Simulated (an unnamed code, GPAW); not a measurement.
# Work function of 1T-SnS2 under 1T-ZrSSe, AA at several levels, part 3 of 3

Wanted: work functions and dipole of 1T-SnS2 under 1T-ZrSSe, AA. Where a layer proves gapped, the work function hangs on where the smearing puts the Fermi level, and the band edges take its place.

GPAW 26.7.0 and the unnamed code; unnamed-code plane waves; layer without images along its normal, relaxation of atoms and in-plane cell, with D3(BJ) dispersion (the session's first sound run).

So far, upper work function (eV): step 3 (plane waves, PBE) 5.56; step 5 (OptPBE vdW: xc = "optPBE-vdW", GPAW, PAW setups, GPAW) 5.76; step 6 (self-consistent run: xc = "vdW-DF2", GPAW, PAW setups, GPAW) 5.90; step 7 (real-space grid: mode = "fd", PBE, GPAW) 5.56; step 8 (atomic orbitals: mode = "lcao", PBE, GPAW) 5.58.

## Step 10: A second plane-wave code

A second program with its own datasets checks the number independently.

This step: unnamed-code plane waves; slab in vacuum with a dipole correction (unnamed code).

The input, input.yaml:

```yaml
crystal:
  lattice:
    - [3.6825559971, 0.0, 0.0]
    - [-1.8412779986, 3.1891870444, 0.0]
    - [0.0, 0.0, 40.1348492432]
  atoms:
    - { symbol: S, position: [0.6666666667, 0.3333333333, 0.2072284747] }
    - { symbol: Sn, position: [0.0, 0.0, 0.244031797] }
    - { symbol: S, position: [0.3333333333, 0.6666666667, 0.2808057265] }
    - { symbol: Se, position: [0.6666666667, 0.3333333333, 0.3513145911] }
    - { symbol: Zr, position: [0.0, 0.0, 0.3924597552] }
    - { symbol: S, position: [0.3333333333, 0.6666666667, 0.4276223751] }
kpoints:
  mp_grid: { grid: [9, 9, 1] }
hamiltonian:
  xc: pbe
scf:
  occupations: { method: fermi_dirac, width: 0.05 }
efield:
  axis: 3
  dipole_correction: true
  ramp_width: 0.05
output:
  forces: true
  write_potential: true
  write_density: true
  volumetric_format: npy
```

Run with:

```bash
dft run input.yaml --threads 4 --pin off --max-ram 8192MiB --backend cpu --events-out ev --progress --plain --runs-dir out
```

Numbers of over 12 decimals in the logs are rounded to 6 here.

Output:

```text
[...]
Crystal: 6 atoms, lattice volume = 471.358 Å³
Basis set: ecut = 420 eV, 9219 PW (Γ), exchange–correlation on 50×50×540 points (8 copies of the dense FFT grid, shifted against one another)
Bands: 36, of which v1, the nominal top of the filled ones, is band 30 counted from 1 (29 counted from 0)
Symmetry: 6 space group operations
[...]
k-points: 12 of 81 (time reversal used)
[...]
SCF iter   1: F=—  HF=-18388.765802 eV  |F-HF|=—  |Δ(HF+E_count)|=         —  Δρ=8.48e-4  dr2=9.92e-3  ethr=1.77e-3  p=0.012 e·Å  D=4.71e-3 V/Å  ΔV_dip=-0.19 eV  dr2_dipole=3.10e-4  V_vac-E_F(+/−)=5.45/5.64 eV  ⟨swp⟩=12.3  Hψ=2302  notcnv=0
efield: sawtooth ramp at fractional position 0.7924 (placed from the atoms, in the widest stretch of the axis that holds none; the zero of the levels goes with the place), width 0.0500; the density the first Hamiltonian is built on has a dipole p = 0.012 e·Å; the dipole correction subtracts the counter field D = 4.71e-3 V/Å, which shifts the + side's vacuum level by -0.19 eV against the − side's; the planar-averaged density in the ramp window peaks in size at 1.9e-6 e/Å³
[...]
SCF iter   2: F=—  HF=-18388.764971 eV  |F-HF|=—  |Δ(HF+E_count)|=   8.31e-4  Δρ=4.84e-4  dr2=3.14e-3  ethr=1.65e-5  p=0.004 e·Å  D=1.69e-3 V/Å  ΔV_dip=-0.07 eV  dr2_dipole=6.29e-5  V_vac-E_F(+/−)=5.53/5.60 eV  ⟨swp⟩=2.2  Hψ=758  notcnv=0  defer=5
[...]
SCF iter   9: F=-18388.765622 eV  HF=-18388.765622 eV  |F-HF|=2.37e-8  |Δ(HF+E_count)|=   1.44e-7  Δρ=1.26e-6  dr2=1.17e-8  ethr=1.67e-10  p=0.005 e·Å  D=1.88e-3 V/Å  ΔV_dip=-0.08 eV  dr2_dipole=1.58e-11  V_vac-E_F(+/−)=5.55/5.63 eV  ⟨swp⟩=17.0  Hψ=3388  notcnv=0
SCF 1 converged in 9 iterations: F = -18388.765622 eV  dr2 = 1.17e-8
[...]
WARN: The input density's exchange-correlation potential varies sharply where the density is thin. Do not read a vacuum level from v_tot or v_xc, or from such a field of the output density. On a cell that repeats whose density bears no net charge and no dipole along the vacuum's axis use v_es (v_loc + v_h of the components); under efield.dipole_correction with no amplitude use v_es + v_field, which holds any external [...]
SCF converged after 9 iterations
Free energy (F): -18388.765622 eV
[...]
Internal energy: -18388.765379 eV  (E = F + TS)
E sigma→0 (E₀):  -18388.765501 eV
Entropy (-TS):   -0.000243 eV (-0.041 meV/atom)
Fermi energy:    -1.567244 eV
Dipole field:    D = 0.001886 V/Å  (p = 0.004913 e·Å, saw-weighted, corrected)
Work function:   Φ+ = 5.5526 eV   Φ− = 5.6283 eV
Levels:          The Fermi level and band energies are counted from a zero that moves with the ramp; work functions are not
[...]
--- Forces (eV/Å), atoms counted from 1 ---
  atom   1  S      0.00000000     0.00000000    -0.08941356
  atom   2  Sn    -0.00000000     0.00000000    -0.07761443
  atom   3  S      0.00000000    -0.00000000    -0.02712366
  atom   4  Se    -0.00000000    -0.00000000     0.03042623
  atom   5  Zr     0.00000000     0.00000000     0.07687925
  atom   6  S      0.00000000     0.00000000     0.08682056
  max |Σ_I F_I| component: 2.56e-5 eV/Å
--- Band table (eV; the first three rows and the last of 12) ---
  k-point 0: bands = [... 26 lower, -2.8788, -2.6018, -1.8109, -1.8109, -0.5396, -0.5396, -0.2870, 0.2907, ... 2 higher]
  k-point 1: bands = [... 26 lower, -2.7941, -2.6714, -2.3883, -2.1791, -0.4855, -0.1037, 0.0529, 0.5309, ... 2 higher]
  k-point 2: bands = [... 26 lower, -3.3170, -2.8606, -2.6098, -2.4403, -0.7293, -0.0318, 0.5059, 0.8421, ... 2 higher]
  k-point 11: bands = [... 26 lower, -4.1067, -3.8477, -3.3536, -3.1933, -0.0961, 0.2703, 0.6797, 0.9591, ... 2 higher]
```

Elapsed: 6.7 s, on 4 threads of Intel Xeon Platinum 8375C at 2.90GHz (Ice Lake), shared host; peak memory 0.95 GiB; 24 s of CPU time.

In the SCF lines HF is the Harris–Foulkes energy and dr2 the Hartree energy of the density residual, in eV; the loop may stop once dr2 is under the threshold and the program's other checks hold. Hψ counts applications of the Hamiltonian.

This step gave:

```
free energy             : -18388.7656 eV
upper work function     : 5.553 eV
lower work function     : 5.628 eV
dipole along the normal : 0.004913 e·Å
dipole field            : 0.001886 V/Å
vacuum level above      : 3.985 eV
vacuum level below      : 4.061 eV
```

Electrostatic potential energy of an electron (with the applied field's), less the Fermi level, planar mean against z:

| z (Å) | electrostatic potential energy of an electron (with the applied field's), less the Fermi level, planar mean (eV) |
| --- | --- |
| 0 | 5.63 |
| 2 | 5.63 |
| 4 | 5.63 |
| 6 | 5.60 |
| 8 | -3.64 |
| 10 | -2.61 |
| 12 | 1.33 |
| 14 | -2.56 |
| 16 | -12.4 |
| 18 | 2.69 |
| 20 | 5.55 |
| 22 | 5.55 |
| 24 | 5.55 |
| 26 | 5.55 |
| 28 | 5.55 |
| 30 | 5.55 |
| 32 | 5.56 |
| 34 | 5.63 |
| 36 | 5.63 |
| 38 | 5.63 |

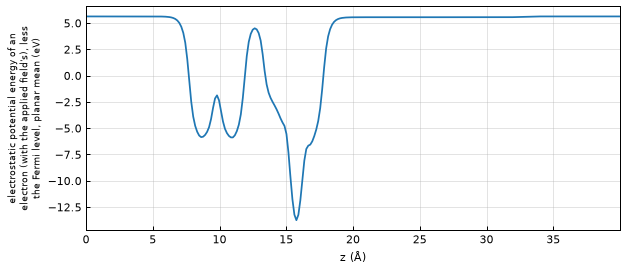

Electrostatic potential energy of an electron (with the applied field's), less the Fermi level, planar mean, plotted against z.

The valence density, planar mean oscillates, so the rows of the table below give means over windows of 2.5 Å about each position, cut where the curve ends. Its maxima inside the range that stand out by 2 % of the span (Å: e/Å³): 9.8: 1.14, 14.1: 1.69, 15.8: 0.747. Its minima: 12.6: 0.0579, 14.9: 0.355.

The valence density, planar mean by z; means over each step:

| z (Å) | valence density, planar mean (e/Å³) |
| --- | --- |
| 2.5 | 0 |
| 5.0 | 4.4e-4 |
| 7.5 | 0.172 |
| 10.0 | 0.602 |
| 12.5 | 0.211 |
| 15.0 | 0.791 |
| 17.5 | 0.267 |
| 20.0 | 0.00186 |
| 22.5 | 0 |

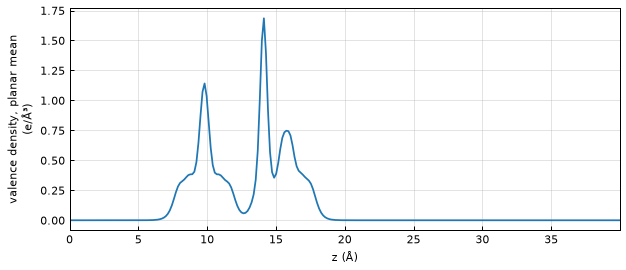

Valence density, planar mean against z.

Force by atom:

| atom | x (eV/Å) | y (eV/Å) | z (eV/Å) | size |
| --- | --- | --- | --- | --- |
| S1 | 0.0000 | 0.0000 | -0.0894 | 0.0894 |
| Sn2 | 0.0000 | 0.0000 | -0.0776 | 0.0776 |
| S3 | 0.0000 | 0.0000 | -0.0271 | 0.0271 |
| Se4 | 0.0000 | 0.0000 | 0.0304 | 0.0304 |
| Zr5 | 0.0000 | 0.0000 | 0.0769 | 0.0769 |
| S6 | 0.0000 | 0.0000 | 0.0868 | 0.0868 |

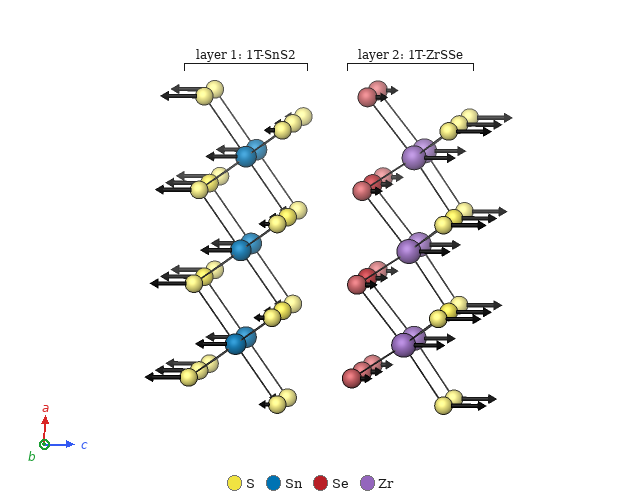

Force as arrows, the longest 0.0894 eV/Å. 2×1×1 cells are drawn. Some periodic images of atoms are drawn too.

In a gap the Fermi level hangs on smearing and numerics; here the upper work functions are 5.553 and 5.558 eV; the step between the faces is -0.076 against -0.074 eV.

## Step 11: Side by side

Results and costs are gathered.

This step: comparison of work functions, dipole (GPAW 26.7.0).

Ladder, by row:

| step | code | work function, upper (eV) | work function, lower (eV) | dipole (e Å) | wall time (s) | peak memory (GiB) | threads |
| --- | --- | --- | --- | --- | --- | --- | --- |
| pw | GPAW | 5.558 | 5.632 | 0.004852 | - | - | - |
| revPBE | GPAW | 5.468 | 5.53 | 0.004082 | - | - | - |
| optPBE-vdW | GPAW | 5.76 | 5.844 | 0.005498 | - | - | - |
| vdW-DF2 | GPAW | 5.902 | 6.003 | 0.006557 | - | - | - |
| fd | GPAW | 5.557 | 5.63 | 0.004724 | - | - | - |
| lcao | GPAW | 5.577 | 5.462 | -0.007443 | - | - | - |
| dft | unnamed code | 5.553 | 5.628 | 0.004913 | 6.72 | 0.947 | 4 |

## Step 12: Outcome

```yaml
work_function_upper_and_lower_face_fermi_level_placed_in_the_gap_by_the_smearing: 5.558 and 5.632 eV
ionisation_energy_from_the_upper_face_highest_filled_level_on_the_mesh: 5.80 eV
electron_affinity_from_the_upper_face_lowest_empty_kohn_sham_level_on_the_mesh: 5.26 eV
dipole_along_the_normal: 0.00485 e Å
```

**Reading.** With plane waves and PBE the ionisation energy from the upper face is 5.80 eV and the Kohn-Sham electron affinity 5.26 eV. The two faces differ by 0.074 eV, the step that the slab's dipole makes (e p/(ε0 A) gives 0.075 eV), so the dipole layer is needed. The levels nearest the Fermi level on the mesh lie 0.546 eV apart, so the slab is gapped there: the smearing puts the Fermi level inside the gap, and from either face the ionisation energy is the work function plus 0.25 eV. Both are Kohn-Sham levels on the mesh, and semilocal gaps are too small, so the affinity tends to come out too large and the ionisation energy too small. Work functions of a gapped slab move with the place of the Fermi level in the gap; over the runs without a planted fault the highest filled level on the mesh lies 5.73 (revPBE) to 6.18 eV (vdW-DF2) under the upper vacuum level. The layers' spacing was relaxed with a D3(BJ) dispersion term, which the later single points do not need. The two layers were forced onto one 1×1 cell, so each is strained from its own lattice constant, in some pairs by much; the numbers describe this forced stack. The layer's cell and atoms come from the relaxation; spin-orbit coupling and temperature are left out.

[Logs are printed without paths, hosts, clocks, repeated set-up lines and the standing remarks that a program may print on its own settings, such as how far it seeks lower states.]

[Hosts, paths, dates, database ids (printed as entryN), source tags and the programs' standing remarks are cut or masked in the printed files.]
